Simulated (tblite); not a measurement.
P₁₈H₁₂: geometry relaxation

The run: geometry relaxation of P₁₈H₁₂. Method and program: GFN2-xTB geometry optimisation, gas phase (tblite 0.8.0).

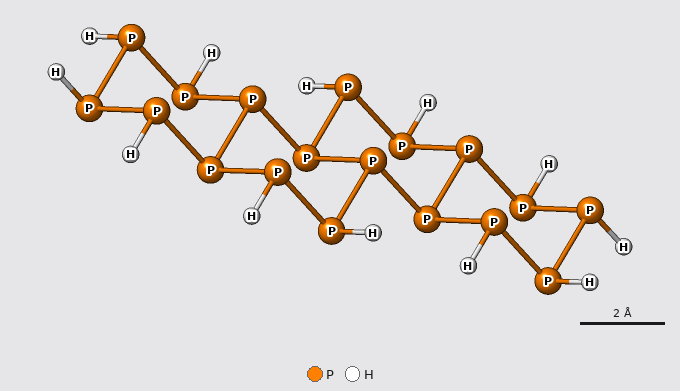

Figure 1. The input geometry (ball-and-stick view, seen at a tilt).

Input
```
{"job": {"kind": "relax", "xc": "GFN2-xTB", "basis": "xTB"}, "charge": 0, "multiplicity": 1}
P      2.459400     5.194200    -0.621600
P      0.815000     6.143300     0.613100
P     -0.813000     5.193700    -0.619000
P     -0.818900     3.310900     0.613800
P      0.817200     2.360600    -0.616600
P      2.451200     3.306000     0.617400
P      0.818300    -3.304800    -0.623300
P     -0.814800    -2.359100     0.621500
P     -2.451800    -3.308600    -0.620400
P     -2.457300    -5.196800     0.621600
P     -0.820300    -6.141900    -0.622100
P      0.815700    -5.198000     0.620000
P      2.451100    -0.471700    -0.615000
P      0.820400     0.471800     0.617300
P     -0.820400    -0.467300    -0.619800
P      2.452600    -2.361200     0.626300
P     -2.454100     2.363700    -0.619100
P     -2.455600     0.469000     0.619000
H      3.467500     5.783000     0.150600
H      0.821000     7.312000    -0.145400
H     -1.834100     5.785000     0.149600
H      3.467200     2.722800    -0.148300
H     -3.464700    -2.716700     0.154700
H     -3.472300    -5.785500    -0.149600
H     -0.817700    -7.308500     0.149000
H      1.825700    -5.782100    -0.145600
H      3.468800     0.115200     0.147400
H      3.467500    -2.946400    -0.146900
H     -3.467500     2.947400     0.146100
H     -3.467000    -0.112500    -0.144700
```

The first line tells a small driver script what to run in tblite; the rest is the geometry in Å.

Run as:
```bash
OMP_NUM_THREADS=2 python <driver script> task.json out
```

Output
```
step      E/eV     max force
  0   -1406.79934    1.607
  1   -1407.17229    1.016
  2   -1407.39809    0.191
  3   -1407.40614    0.175
  4   -1407.42086    0.151
  5   -1407.44094    0.204
  6   -1407.45599    0.183
  7   -1407.46345    0.130
  8   -1407.46631    0.097
  9   -1407.46853    0.095
 10   -1407.47187    0.129
 11   -1407.47675    0.164
 12   -1407.48254    0.165
 13   -1407.48706    0.135
 14   -1407.48973    0.083
 15   -1407.49152    0.074
 16   -1407.49357    0.096
 17   -1407.49669    0.135
 18   -1407.50051    0.140
 19   -1407.50347    0.097
 20   -1407.50470    0.046
 21   -1407.50520    0.039
 22   -1407.50564    0.041
 23   -1407.50629    0.053
 24   -1407.50717    0.053
 25   -1407.50801    0.045
 26   -1407.50847    0.025
 27   -1407.50864    0.024
 28   -1407.50874    0.025
 29   -1407.50888    0.026
 30   -1407.50908    0.026
 31   -1407.50929    0.026
 32   -1407.50944    0.018
```

Trajectory as extended XYZ (Å, eV, eV/Å), 3 of the 24 frames kept, from step=0 to step=32
```
30
Properties=species:S:1:pos:R:3:forces:R:3 step=0 energy=-1406.79934
P     2.4594    5.1942   -0.6216   -0.6280  -0.3170   1.0950
P     0.8150    6.1433    0.6131    0.0840  -0.7810  -0.9680
P    -0.8130    5.1937   -0.6190    0.5100  -0.0840   1.0040
P    -0.8189    3.3109    0.6138   -0.2310   0.0580  -1.3800
P     0.8172    2.3606   -0.6166    0.1860  -0.0020   1.3680
P     2.4512    3.3060    0.6174   -0.4970   0.4870  -0.9830
P     0.8183   -3.3048   -0.6233    0.2500  -0.1250   1.5830
P    -0.8148   -2.3591    0.6215   -0.1970  -0.0110  -1.5210
P    -2.4518   -3.3086   -0.6204    0.4640  -0.3980   1.1320
P    -2.4573   -5.1968    0.6216    0.5610   0.3170  -1.1590
P    -0.8203   -6.1419   -0.6221    0.0020   0.7010   1.1210
P     0.8157   -5.1980    0.6200   -0.7340   0.2740  -1.0400
P     2.4511   -0.4717   -0.6150   -0.4990  -0.5090   0.9750
P     0.8204    0.4718    0.6173    0.1120   0.0010  -1.3650
P    -0.8204   -0.4673   -0.6198   -0.1460  -0.0410   1.4360
P     2.4526   -2.3612    0.6263   -0.5060   0.4670  -1.1200
P    -2.4541    2.3637   -0.6191    0.5360  -0.5520   0.9860
P    -2.4556    0.4690    0.6190    0.6170   0.5740  -0.9420
H     3.4675    5.7830    0.1506    0.0080  -0.0090   0.0290
H     0.8210    7.3120   -0.1454   -0.0140   0.0920  -0.1140
H    -1.8341    5.7850    0.1496    0.0700  -0.0670  -0.0360
H     3.4672    2.7228   -0.1483    0.0250  -0.0200  -0.0660
H    -3.4647   -2.7167    0.1547    0.0380  -0.0390  -0.0100
H    -3.4723   -5.7855   -0.1496    0.0420   0.0370   0.0140
H    -0.8177   -7.3085    0.1490   -0.0020  -0.0340   0.0320
H     1.8257   -5.7821   -0.1456    0.0910  -0.0310  -0.0820
H     3.4688    0.1152    0.1474    0.0210   0.0060   0.0710
H     3.4675   -2.9464   -0.1469   -0.0160   0.0020  -0.0020
H    -3.4675    2.9474    0.1461   -0.0470   0.0490   0.0750
H    -3.4670   -0.1125   -0.1447   -0.0990  -0.0450  -0.1320
30
Properties=species:S:1:pos:R:3:forces:R:3 step=15 energy=-1407.49152
P     2.4180    5.1503   -0.5538    0.0440   0.0290  -0.0280
P     0.7952    6.0906    0.5586   -0.0030   0.0340   0.0150
P    -0.8064    5.1638   -0.5973   -0.0090   0.0160   0.0560
P    -0.8061    3.2881    0.5445    0.0000   0.0150  -0.0270
P     0.8385    2.3318   -0.5850   -0.0190   0.0140   0.0540
P     2.4291    3.2867    0.5816    0.0460   0.0040  -0.0410
P     0.8053   -3.2885   -0.5445    0.0010   0.0040   0.0210
P    -0.8391   -2.3306    0.5853    0.0270  -0.0180  -0.0460
P    -2.4300   -3.2857   -0.5792   -0.0620   0.0000   0.0410
P    -2.4185   -5.1497    0.5551   -0.0450  -0.0320   0.0170
P    -0.7949   -6.0881   -0.5590   -0.0180  -0.0490  -0.0070
P     0.8070   -5.1633    0.5968   -0.0020  -0.0160  -0.0330
P     2.4032   -0.4970   -0.5684    0.0570   0.0290   0.0100
P     0.8134    0.4643    0.5853    0.0040   0.0070  -0.0600
P    -0.8140   -0.4635   -0.5848   -0.0040  -0.0040   0.0550
P     2.4083   -2.3343    0.5978    0.0480  -0.0100  -0.0030
P    -2.4101    2.3350   -0.5973   -0.0370   0.0130  -0.0060
P    -2.4032    0.4984    0.5691   -0.0510  -0.0290   0.0050
H     3.4134    5.7400    0.2367   -0.0280  -0.0360   0.0290
H     0.8105    7.2428   -0.2369    0.0010  -0.0190  -0.0290
H    -1.7955    5.7334    0.2172   -0.0270  -0.0460  -0.0150
H     3.4342    2.7492   -0.2321    0.0270  -0.0420  -0.0040
H    -3.4362   -2.7482    0.2346   -0.0150   0.0380  -0.0020
H    -3.4151   -5.7374   -0.2367    0.0390   0.0370  -0.0230
H    -0.8126   -7.2417    0.2356    0.0040   0.0280   0.0200
H     1.7945   -5.7326   -0.2181    0.0400   0.0390   0.0040
H     3.4197    0.0733    0.2125    0.0010   0.0100   0.0190
H     3.4098   -2.9159   -0.1955   -0.0220  -0.0080   0.0030
H    -3.4092    2.9176    0.1972    0.0130   0.0100   0.0020
H    -3.4205   -0.0716   -0.2096   -0.0100  -0.0180  -0.0280
30
Properties=species:S:1:pos:R:3:forces:R:3 step=32 energy=-1407.50944
P     2.4427    5.1559   -0.5416   -0.0010   0.0020   0.0010
P     0.7931    6.0969    0.5417    0.0130  -0.0020  -0.0020
P    -0.8192    5.1449   -0.5794   -0.0070   0.0090   0.0090
P    -0.8023    3.2689    0.5532    0.0010  -0.0110   0.0020
P     0.8333    2.3271   -0.5939    0.0100   0.0070  -0.0030
P     2.4534    3.2636    0.5468    0.0050   0.0070  -0.0050
P     0.8017   -3.2674   -0.5527   -0.0050   0.0100   0.0010
P    -0.8339   -2.3259    0.5952   -0.0090  -0.0120   0.0010
P    -2.4542   -3.2619   -0.5459   -0.0070  -0.0080   0.0120
P    -2.4434   -5.1546    0.5423   -0.0010  -0.0010  -0.0030
P    -0.7948   -6.0952   -0.5422   -0.0040  -0.0010   0.0040
P     0.8186   -5.1443    0.5788    0.0000  -0.0050  -0.0080
P     2.4446   -0.4781   -0.5462    0.0010  -0.0030   0.0170
P     0.8184    0.4650    0.5775   -0.0050  -0.0090   0.0090
P    -0.8188   -0.4640   -0.5760    0.0050   0.0120  -0.0110
P     2.4237   -2.3381    0.5881    0.0040   0.0000  -0.0120
P    -2.4245    2.3389   -0.5870   -0.0010  -0.0010   0.0100
P    -2.4451    0.4792    0.5476    0.0010   0.0050  -0.0150
H     3.4045    5.7220    0.3043   -0.0050  -0.0080  -0.0040
H     0.8062    7.2156   -0.2998   -0.0060   0.0030   0.0040
H    -1.8109    5.6880    0.2493    0.0000   0.0070  -0.0110
H     3.4385    2.7251   -0.2932   -0.0060  -0.0030  -0.0050
H    -3.4390   -2.7239    0.2951    0.0080   0.0030   0.0020
H    -3.4053   -5.7209   -0.3034    0.0050   0.0100   0.0060
H    -0.8069   -7.2148    0.2986    0.0040   0.0000  -0.0060
H     1.8101   -5.6865   -0.2501    0.0030  -0.0110   0.0060
H     3.4237    0.0881    0.2849   -0.0060  -0.0030   0.0040
H     3.4023   -2.9343   -0.2218    0.0000   0.0110   0.0010
H    -3.4032    2.9349    0.2227   -0.0010  -0.0090   0.0000
H    -3.4241   -0.0872   -0.2834    0.0040   0.0020  -0.0060
```

Results in brief

- outcome: converged
- total energy: −1407.5094 eV
- HOMO: −10.11 eV
- LUMO: −7.36 eV
- point group: Ci
- dipole moment: 0.00 D
- hardware: 2 CPU threads, shared host
- wall time: 2.7 s (CPU time 3.5 s)
- peak memory: 0.16 GiB

Hardware used: 2 threads of Arm Neoverse N1. The machine was shared with other jobs.
